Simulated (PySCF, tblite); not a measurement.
# C₂H₆S: protonation, NMR shifts, part 2 of 2

tblite 0.8.0 and PySCF 2.14.0. Atoms count from 0. Earlier steps stand in the parts before.

### 10 Harmonic vibrations (C2H7S+): PBE0-D3(BJ)/def2-SVP

What the job is given:

```
{"job": {"xc": "PBE0", "basis": "def2-SVP", "d3": "d3bj", "grid": 2, "kind": "hessian"}, "charge": 1, "multiplicity": 1}
C      1.432112     0.125724     0.049652
S      0.017474     0.885906    -0.767887
C     -1.412107     0.027977    -0.083096
H      1.390826    -0.968552    -0.019879
H      2.333162     0.525991    -0.435953
H      1.403717     0.461552     1.095646
H     -1.277667    -1.060300    -0.122944
H     -2.284828     0.346929    -0.670048
H     -1.521864     0.380462     0.951974
H      0.094488     0.267998    -1.974868
```

What it wrote:

```text
coarse grid: 8136 points
cycle   1  E = -477.8466507351  dE =  3.541e-01  |g| = 2.680e-01  |ddm| = 2.843e+00
cycle   2  E = -477.8513251997  dE = -4.674e-03  |g| = 2.452e-01  |ddm| = 7.007e-01
cycle   3  E = -477.8677916788  dE = -1.647e-02  |g| = 3.070e-02  |ddm| = 3.151e-01
cycle   4  E = -477.8680156068  dE = -2.239e-04  |g| = 1.127e-02  |ddm| = 3.596e-02
cycle   5  E = -477.8680486787  dE = -3.307e-05  |g| = 1.620e-03  |ddm| = 1.190e-02
cycle   6  E = -477.8680494183  dE = -7.396e-07  |g| = 4.189e-04  |ddm| = 2.385e-03
final grid: 71768 points
cycle   7  E = -477.9152406384  dE = -1.017e-05  |g| = 7.015e-03  |ddm| = 2.065e-02
cycle   8  E = -477.9152360711  dE =  4.567e-06  |g| = 8.149e-03  |ddm| = 1.365e-02
cycle   9  E = -477.9152534095  dE = -1.734e-05  |g| = 2.863e-04  |ddm| = 7.527e-03
cycle  10  E = -477.9152534358  dE = -2.638e-08  |g| = 5.039e-05  |ddm| = 3.768e-04
cycle  11  E = -477.9152534365  dE = -6.536e-10  |g| = 1.704e-05  |ddm| = 6.589e-05
cycle  12  E = -477.9152534366  dE = -8.038e-11  |g| = 2.777e-06  |ddm| = 2.379e-05
converged SCF energy = -477.9152534366

mode    cm-1
  1     177.6
  2     202.8
  3     260.9
  4     667.0
  5     737.2
  6     752.8
  7     812.2
  8     927.0
  9    1048.7
 10    1076.3
 11    1105.6
 12    1329.3
 13    1354.1
 14    1423.6
 15    1425.9
 16    1437.0
 17    1439.1
 18    2660.8
 19    3080.4
 20    3082.0
 21    3211.1
 22    3211.4
 23    3226.4
 24    3228.1
ZPE 226.557  H(298)-E 242.232  G(298)-E 155.351 kJ/mol  S 291.40 J/(mol K)
```

Run time: 55 s. Hardware: 1 thread of Arm Neoverse V1, shared host; peak memory 1.3 GiB.

Zero-point energy 226.56 kJ/mol (xTB gave 217.02).

### 11 Single point (C₂H₇S+): wB97X-D3(BJ)/def2-TZVP

Geometry: PBE0-D3(BJ)/def2-SVP.

The job, as its differences from that of step 10:

```diff
@@ -1,2 +1,2 @@
-{"job": {"xc": "PBE0", "basis": "def2-SVP", "d3": "d3bj", "grid": 2, "kind": "hessian"}, "charge": 1, "multiplicity": 1}
+{"job": {"kind": "sp", "xc": "wB97X", "basis": "def2-TZVP", "d3": "d3bj", "grid": 2}, "charge": 1, "multiplicity": 1}
 C      1.432112     0.125724     0.049652
```

What it wrote:

```text
coarse grid: 8136 points
cycle   1  E = -478.4137650198  dE =  4.736e-01  |g| = 3.351e-01  |ddm| = 2.048e+00
cycle   2  E = -478.4444117374  dE = -3.065e-02  |g| = 1.841e-01  |ddm| = 4.210e-01
cycle   3  E = -478.4516374227  dE = -7.226e-03  |g| = 2.258e-02  |ddm| = 1.411e-01
cycle   4  E = -478.4518234287  dE = -1.860e-04  |g| = 6.448e-03  |ddm| = 3.540e-02
cycle   5  E = -478.4518373193  dE = -1.389e-05  |g| = 2.062e-03  |ddm| = 7.451e-03
cycle   6  E = -478.4518389365  dE = -1.617e-06  |g| = 6.999e-04  |ddm| = 2.353e-03
final grid: 71768 points
cycle   7  E = -478.4486379957  dE = -2.443e-05  |g| = 3.185e-03  |ddm| = 1.672e-02
cycle   8  E = -478.4486391721  dE = -1.176e-06  |g| = 2.390e-03  |ddm| = 3.000e-03
cycle   9  E = -478.4486403193  dE = -1.147e-06  |g| = 1.281e-04  |ddm| = 1.420e-03
cycle  10  E = -478.4486403285  dE = -9.236e-09  |g| = 4.418e-05  |ddm| = 2.241e-04
converged SCF energy = -478.4486403285
```

Run time: 2.9 s. Hardware: 1 thread of Arm Neoverse V1, shared host; peak memory 0.57 GiB.

### 12 Single point (C₂H₆S): wB97X-D3(BJ)/def2-TZVP in dichloromethane

Geometry: PBE0-D3(BJ)/def2-SVP.

What the job is given:

```
{"job": {"kind": "sp", "xc": "wB97X", "basis": "def2-TZVP", "d3": "d3bj", "grid": 2, "solvent": "dichloromethane"}, "charge": 0, "multiplicity": 1}
C      1.374641     0.075729     0.134980
S      0.060283     0.574296    -0.993781
C     -1.366871    -0.053329    -0.088002
H      1.404585    -1.017284     0.264604
H      2.324358     0.399985    -0.313101
H      1.269189     0.558942     1.118743
H     -1.318910    -1.146347     0.036204
H     -2.259407     0.192191    -0.680340
H     -1.460635     0.423879     0.899894
```

What it wrote:

```text
final grid: 66400 points
cycle   1  E = -478.1226948500  dE = -4.686e-04  |g| = 1.006e-02  |ddm| = 7.524e-02
cycle   2  E = -478.1227474043  dE = -5.255e-05  |g| = 5.312e-03  |ddm| = 3.327e-02
cycle   3  E = -478.1227561977  dE = -8.793e-06  |g| = 1.872e-03  |ddm| = 9.649e-03
cycle   4  E = -478.1227585602  dE = -2.362e-06  |g| = 4.799e-04  |ddm| = 8.428e-03
cycle   5  E = -478.1227586952  dE = -1.349e-07  |g| = 1.441e-04  |ddm| = 2.102e-03
cycle   6  E = -478.1227587020  dE = -6.847e-09  |g| = 2.874e-05  |ddm| = 2.689e-04
converged SCF energy = -478.1227587020
```

Wall time 2.6 s (1 thread of Arm Neoverse V1, shared host); peak memory 0.58 GiB.

### 13 Single point (C2H7S+): wB97X-D3(BJ)/def2-TZVP in dichloromethane

Geometry: PBE0-D3(BJ)/def2-SVP.

What the job is given:

```
{"job": {"kind": "sp", "xc": "wB97X", "basis": "def2-TZVP", "d3": "d3bj", "grid": 2, "solvent": "dichloromethane"}, "charge": 1, "multiplicity": 1}
C      1.432112     0.125724     0.049652
S      0.017474     0.885906    -0.767887
C     -1.412107     0.027977    -0.083096
H      1.390826    -0.968552    -0.019879
H      2.333162     0.525991    -0.435953
H      1.403717     0.461552     1.095646
H     -1.277667    -1.060300    -0.122944
H     -2.284828     0.346929    -0.670048
H     -1.521864     0.380462     0.951974
H      0.094488     0.267998    -1.974868
```

What it wrote:

```text
final grid: 71768 points
cycle   1  E = -478.5379723618  dE = -5.144e-04  |g| = 1.103e-02  |ddm| = 8.355e-02
cycle   2  E = -478.5380116730  dE = -3.931e-05  |g| = 4.611e-03  |ddm| = 2.153e-02
cycle   3  E = -478.5380175909  dE = -5.918e-06  |g| = 1.190e-03  |ddm| = 5.172e-03
cycle   4  E = -478.5380183916  dE = -8.007e-07  |g| = 3.506e-04  |ddm| = 3.205e-03
cycle   5  E = -478.5380184433  dE = -5.165e-08  |g| = 5.893e-05  |ddm| = 7.406e-04
cycle   6  E = -478.5380184458  dE = -2.529e-09  |g| = 3.111e-05  |ddm| = 1.749e-04
converged SCF energy = -478.5380184458
```

Run time: 3.1 s. Hardware: 1 thread of Arm Neoverse V1, shared host; peak memory 0.62 GiB.

### 14 Protonation: wB97X-D3(BJ)/def2-TZVP

This step combines the energies above: geometries from PBE0-D3(BJ)/def2-SVP, zero-point and thermal terms from PBE0-D3(BJ)/def2-SVP.

What the job is given:

```
{"job": {"kind": "pa", "geom": {"xc": "PBE0", "basis": "def2-SVP", "d3": "d3bj", "grid": 1}, "hess": 1, "level": {"xc": "wB97X", "basis": "def2-TZVP", "d3": "d3bj", "solvents": ["dichloromethane"]}}, "charge": 0, "multiplicity": 1}
C      1.374641     0.075729     0.134980
S      0.060283     0.574296    -0.993781
C     -1.366871    -0.053329    -0.088002
H      1.404585    -1.017284     0.264604
H      2.324358     0.399985    -0.313101
H      1.269189     0.558942     1.118743
H     -1.318910    -1.146347     0.036204
H     -2.259407     0.192191    -0.680340
H     -1.460635     0.423879     0.899894
```

Output (the driver's rows laid out field by field):

```text
protonation site by site, wB97X-D3(BJ)/def2-TZVP // PBE0-D3(BJ)/def2-SVP

row 1
  formula                 C2H7S
  charge                  1
  multiplicity            1
  smiles                  C[SH+]C
  kept                    yes
  pieces                  1
  point_group             Cs
  atom                    1
  element                 S
  electronic              866.72
  enthalpy                844.63
  free_energy             814.57
  solution                dichloromethane 1038.11
  share_gas               1.0
  share_solution          dichloromethane 1.0
```

Wall time 2 min (1 thread of Arm Neoverse V1, shared host); peak memory 0.61 GiB.

Energy given off on adding a proton (kJ/mol, gas phase, 298 K for the thermal columns):

```tsv
site	product	electronic	enthalpy	free energy
S1	C[SH+]C	866.7	844.6	814.6
```

Free energies in a continuum (kJ/mol, same sign; the bare proton is left unsolvated, so these are no solution acidities or basicities): dichloromethane: S1 1038.1.

### 15 NMR shifts: GIAO PBE0/pcSseg-1

What the job is given:

```
{"job": {"kind": "nmr", "xc": "PBE0", "basis": "pcSseg-1", "pop": false}, "charge": 0, "multiplicity": 1}
C      1.374641     0.075729     0.134980
S      0.060283     0.574296    -0.993781
C     -1.366871    -0.053329    -0.088002
H      1.404585    -1.017284     0.264604
H      2.324358     0.399985    -0.313101
H      1.269189     0.558942     1.118743
H     -1.318910    -1.146347     0.036204
H     -2.259407     0.192191    -0.680340
H     -1.460635     0.423879     0.899894
```

With the program's defaults for keys left out, this is: GIAO PBE0/pcSseg-1 NMR shielding, non-relativistic, gas phase.

What it wrote:

```text
coarse grid: 7520 points
cycle   1  E = -477.7053675733  dE =  2.192e-02  |g| = 2.205e-01  |ddm| = 2.488e+00
cycle   2  E = -477.7095810319  dE = -4.213e-03  |g| = 2.004e-01  |ddm| = 4.728e-01
cycle   3  E = -477.7199728606  dE = -1.039e-02  |g| = 2.879e-02  |ddm| = 1.873e-01
cycle   4  E = -477.7201618958  dE = -1.890e-04  |g| = 1.160e-02  |ddm| = 4.067e-02
cycle   5  E = -477.7201953210  dE = -3.343e-05  |g| = 2.132e-03  |ddm| = 1.541e-02
cycle   6  E = -477.7201962286  dE = -9.076e-07  |g| = 4.374e-04  |ddm| = 2.337e-03
final grid: 66400 points
cycle   7  E = -477.7406029544  dE = -1.072e-05  |g| = 7.072e-03  |ddm| = 1.608e-02
cycle   8  E = -477.7405960193  dE =  6.935e-06  |g| = 8.819e-03  |ddm| = 1.157e-02
cycle   9  E = -477.7406151366  dE = -1.912e-05  |g| = 2.602e-04  |ddm| = 6.756e-03
cycle  10  E = -477.7406151570  dE = -2.033e-08  |g| = 3.937e-05  |ddm| = 3.838e-04
cycle  11  E = -477.7406151574  dE = -4.075e-10  |g| = 8.693e-06  |ddm| = 6.079e-05
converged SCF energy = -477.7406151574

GIAO shielding tensors (ppm)
atom      isotropic    diamagn.    paramagn.     s11        s22        s33       span
  0 C      162.410     249.974     -87.565    147.575    154.991    184.663     37.089
  1 S      594.781    1055.663    -460.882    468.017    531.042    785.284    317.267
  2 C      162.384     249.997     -87.613    147.478    155.017    184.656     37.178
  3 H       29.384      29.947      -0.563     24.546     27.168     36.439     11.892
  4 H       29.430      28.820       0.611     24.653     26.311     37.326     12.674
  5 H       29.367      29.902      -0.535     24.507     27.157     36.437     11.931
  6 H       29.375      29.950      -0.575     24.524     27.166     36.434     11.910
  7 H       29.431      28.834       0.597     24.659     26.310     37.325     12.666
  8 H       29.375      29.924      -0.550     24.528     27.161     36.434     11.906
```

It took 2.8 s on 1 thread of Arm Neoverse V1, shared host; peak memory 0.42 GiB.

The references, computed at this level on geometries of the same kind, shield at (ppm): 1H TMS 31.27, 13C TMS 184.4, 33S CS2 496. Their shielding less the atom's gives the shift. The references are single molecules in the gas phase. Atoms listed in one row are averaged.

```tsv
atoms	environment	σ (ppm)	δ (ppm)	δ scaled to CDCl3
C0, C2	methyl carbon bonded to S	162.4	22.0	17.3
H3, H4, H5, H6, H7, H8	hydrogen on a methyl carbon bonded to S	29.39	1.87	1.99
S1	sulfide sulfur	595	-99	–
```

The scaled column applies a straight-line fit of computed shieldings to shifts measured in CDCl3, with any fitted terms for Cl, Br or S neighbours (root-mean-square error 0.21 ppm for H, 2.0 ppm for C).

### 16 NMR shifts (C₂H₇S+): GIAO PBE0/pcSseg-1

What the job is given:

```
{"job": {"kind": "nmr", "xc": "PBE0", "basis": "pcSseg-1", "pop": false}, "charge": 1, "multiplicity": 1}
C      1.432112     0.125724     0.049652
S      0.017474     0.885906    -0.767887
C     -1.412107     0.027977    -0.083096
H      1.390826    -0.968552    -0.019879
H      2.333162     0.525991    -0.435953
H      1.403717     0.461552     1.095646
H     -1.277667    -1.060300    -0.122944
H     -2.284828     0.346929    -0.670048
H     -1.521864     0.380462     0.951974
H      0.094488     0.267998    -1.974868
```

Method: GIAO PBE0/pcSseg-1 NMR shielding, non-relativistic, gas phase.

What it wrote:

```text
coarse grid: 8136 points
cycle   1  E = -478.0181836607  dE =  3.761e-01  |g| = 2.856e-01  |ddm| = 2.548e+00
cycle   2  E = -478.0219879394  dE = -3.804e-03  |g| = 2.740e-01  |ddm| = 5.764e-01
cycle   3  E = -478.0402580353  dE = -1.827e-02  |g| = 3.186e-02  |ddm| = 2.835e-01
cycle   4  E = -478.0404763934  dE = -2.184e-04  |g| = 1.147e-02  |ddm| = 3.081e-02
cycle   5  E = -478.0405091849  dE = -3.279e-05  |g| = 1.983e-03  |ddm| = 1.032e-02
cycle   6  E = -478.0405101356  dE = -9.507e-07  |g| = 4.700e-04  |ddm| = 2.259e-03
final grid: 71768 points
cycle   7  E = -478.0607618522  dE = -1.216e-05  |g| = 7.074e-03  |ddm| = 1.738e-02
cycle   8  E = -478.0607571125  dE =  4.740e-06  |g| = 8.340e-03  |ddm| = 1.092e-02
cycle   9  E = -478.0607737962  dE = -1.668e-05  |g| = 2.708e-04  |ddm| = 6.155e-03
cycle  10  E = -478.0607738189  dE = -2.276e-08  |g| = 5.208e-05  |ddm| = 3.552e-04
cycle  11  E = -478.0607738196  dE = -6.653e-10  |g| = 1.840e-05  |ddm| = 6.022e-05
converged SCF energy = -478.0607738196

GIAO shielding tensors (ppm)
atom      isotropic    diamagn.    paramagn.     s11        s22        s33       span
  0 C      161.934     253.720     -91.786    143.016    155.807    186.980     43.964
  1 S      497.033    1056.113    -559.080    396.382    502.242    592.475    196.092
  2 C      161.867     253.753     -91.885    142.990    155.600    187.011     44.022
  3 H       28.256      29.690      -1.435     23.317     26.155     35.296     11.979
  4 H       28.089      27.227       0.861     22.958     24.953     36.355     13.397
  5 H       28.250      29.008      -0.758     23.741     25.602     35.406     11.666
  6 H       28.268      29.749      -1.482     23.327     26.190     35.286     11.959
  7 H       28.095      27.288       0.806     22.981     24.951     36.352     13.371
  8 H       28.228      28.983      -0.755     23.722     25.561     35.402     11.680
  9 H       25.879      27.870      -1.992     19.806     22.836     34.994     15.188
```

Wall time 3.2 s (1 thread of Arm Neoverse V1, shared host); peak memory 0.45 GiB.

Shifts follow as δ = σ(reference) − σ, with reference shieldings (ppm) from runs at the same level and on the same kind of geometry: 1H TMS 31.27, 13C TMS 184.4, 33S CS2 496. The references are single molecules in the gas phase. Atoms listed in one row are averaged.

```tsv
atoms	environment	σ (ppm)	δ (ppm)
C0, C2	carbon bonded to S, 3 H	161.9	22.5
H9	hydrogen on a sulfur bonded to 2 C	25.88	5.39
H3, H4, H5, H6, H7, H8	hydrogen on a carbon bonded to S	28.20	3.07
S1	sulfur bonded to 2 C, H	497	-1
```

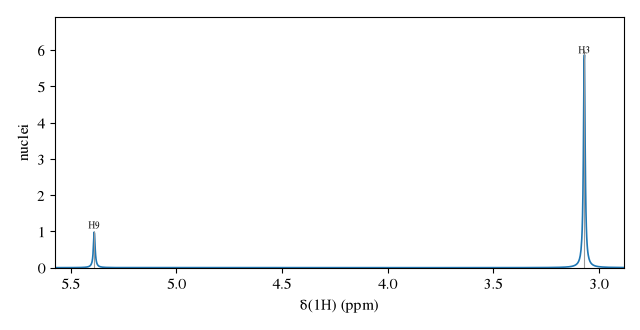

1H lines at the computed shifts, without couplings. Lines are broadened to a width of 0.01 ppm (Lorentzian).

### 17 Spectra of the species

What the job is given:

```
{"job": {"kind": "pa", "geom": {"xc": "PBE0", "basis": "def2-SVP", "d3": "d3bj", "grid": 1}, "hess": 1, "level": {"xc": "wB97X", "basis": "def2-TZVP", "d3": "d3bj", "solvents": ["dichloromethane"]}, "spectra": true}, "charge": 0, "multiplicity": 1}
C      1.374641     0.075729     0.134980
S      0.060283     0.574296    -0.993781
C     -1.366871    -0.053329    -0.088002
H      1.404585    -1.017284     0.264604
H      2.324358     0.399985    -0.313101
H      1.269189     0.558942     1.118743
H     -1.318910    -1.146347     0.036204
H     -2.259407     0.192191    -0.680340
H     -1.460635     0.423879     0.899894
```

What it wrote:

```text
nmr CSC +0: GIAO PBE0/pcSseg-1 NMR shielding, non-relativistic, gas phase
nmr C[SH+]C +1: GIAO PBE0/pcSseg-1 NMR shielding, non-relativistic, gas phase
```

Run time: 6 s. Hardware: 1 thread of Arm Neoverse V1, shared host; peak memory 0.45 GiB.

This step only lists the spectra that were run on the species above.

### 18 Results

The summary covers parts 1 to 2.

| quantity | value |
| --- | --- |
| strongest single infrared mode (GFN2-xTB) | 1007 cm⁻¹, 28 km/mol |
| zero-point energy (GFN2-xTB) | 46.4 kcal/mol |
| point group | C2v |
| rotational constants (main isotopes) | 17.92, 7.54, 5.70 GHz |
| proton affinity (−ΔH), S1 (wB97X-D3(BJ)/def2-TZVP) | 844.6 kJ/mol |
| 13C shifts against TMS (PBE0/pcSseg-1, means over atoms taken as alike) | 22.0 ppm |
| 1H shifts against TMS (PBE0/pcSseg-1, means over atoms taken as alike) | 1.87 ppm |
| 33S shifts against CS2 (PBE0/pcSseg-1) | -99 ppm |

**Reading.** No mode is imaginary among the 21: a minimum at this level. The strongest single mode, at 1007 cm⁻¹, is spread over many atoms; the largest shares are those of H7, H4. Unscaled tight-binding wavenumbers are off by several per cent, some by more. Its intensities can rank the bands wrongly. Over 3 steps the energy fell by 0.035 eV; of the close pairs, C0–H4 changed most, 1.084 to 1.099 Å (PBE0/def2-SVP). The proton affinity (−ΔH) at S1 is 844.6 kJ/mol at wB97X-D3(BJ)/def2-TZVP; zero-point and thermal terms move it by -22.1 kJ/mol from the electronic value. At PBE0/pcSseg-1: The largest span, 317 ppm, is at S1, where the paramagnetic term is -461 ppm.
